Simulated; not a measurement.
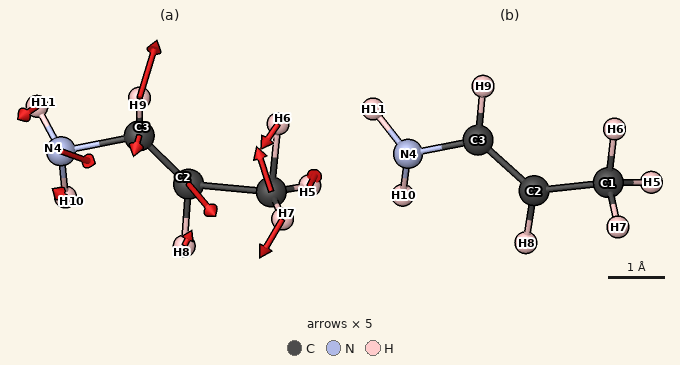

The structure of C3H7N (charge +1, multiplicity 2) before (left) and after (right) a relaxation, at one scale. The red arrows give the displacements, magnified 5 times.

Style: ball-and-stick. Shown at a tilt.

Computed with an electronic-structure code, UKS wB97X/def2-SVPD.

Input
```yaml
crystal:
  periodic: [false, false, false]
  atoms:
    - {symbol: C, position_ang: [-0.408341, 1.698554, -0.187989]}
    - {symbol: C, position_ang: [0.162486, 0.103042, -0.452605]}
    - {symbol: C, position_ang: [-0.082035, -0.892321, 0.297665]}
    - {symbol: N, position_ang: [0.864840, -1.998603, 0.412597]}
    - {symbol: H, position_ang: [-0.938477, 1.941882, -0.933511]}
    - {symbol: H, position_ang: [-1.449065, 1.491219, 0.667963]}
    - {symbol: H, position_ang: [-0.020145, 2.382899, 0.278616]}
    - {symbol: H, position_ang: [1.104840, 0.367950, -1.128527]}
    - {symbol: H, position_ang: [-0.591867, -0.931541, 1.070140]}
    - {symbol: H, position_ang: [1.415463, -1.966454, -0.734356]}
    - {symbol: H, position_ang: [0.367469, -2.845151, 0.472715]}
basis:
  gaussian: {orbitals: def2-SVPD}
total_charge: 1
magnetization: {spin_polarized: true, initial_magnetization: 1}
hamiltonian: {xc: {name: wB97X}}
relax: {f_tol: 0.001, max_steps: 3}
output: {forces: true}
```

Launched with:
```bash
dft run in.yaml --threads 2 --pin off --events-out ev --progress --plain --max-ram 4352MiB
```

> Describe what moved and what it gained.

The relaxation stopped without meeting its thresholds, so the last structure isn't shown to be converged. The input was poor on purpose: steps. The largest move after the best rigid fit is that of H9, 0.26 Å. By element the largest moves are H 0.26 Å, C 0.24 Å, N 0.21 Å. Near-neighbour distances that change, for instance: C1–H6 1.363 → 1.133 Å, C1–C2 1.715 → 1.500 Å, N4–H10 1.273 → 1.065 Å, C1–H7 0.915 → 1.084 Å. Bond angles that change, for instance: C2–C1–H7 129.3° → 111.1°, C1–C2–H8 98.3° → 115.7°, C3–N4–H10 101.0° → 116.6°. Over 2 geometry steps the energy falls by 6.601 eV. The largest force component goes from 15 to 3.1 eV/Å. Cost: 36 s on 2 threads of Arm Neoverse V1 (shared host).
